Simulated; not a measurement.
# The crystal structure of BiH₃

BiH₃ (space group Cmcm, No. 63); a = 7.747 Å, b = 4.906 Å and c = 8.235 Å. This is the relaxed structure, by PBEsol.

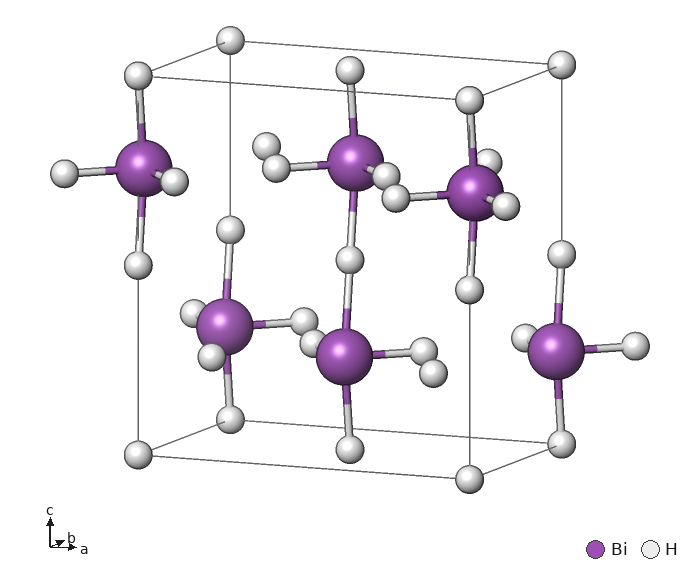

The frame is the conventional cell. Atoms beyond the cell are drawn where they complete the neighbours of those inside.

Around each Bi lie four H, two at 1.82 Å and two at 2.08 Å. The bonds drawn link the atoms into chains.

The conventional cell holds 4 formula units in 313.0 Å³, which makes a density of 4.50 g/cm³. The structure was constructed for the calculation and doesn't come from an experiment.

Cost of the run (cell relaxation, PBEsol, BiH3, 8 atoms, k-mesh 6×6×4, cutoff 420 eV): 29 s of wall time on 4 threads of Arm Neoverse V2, shared host.
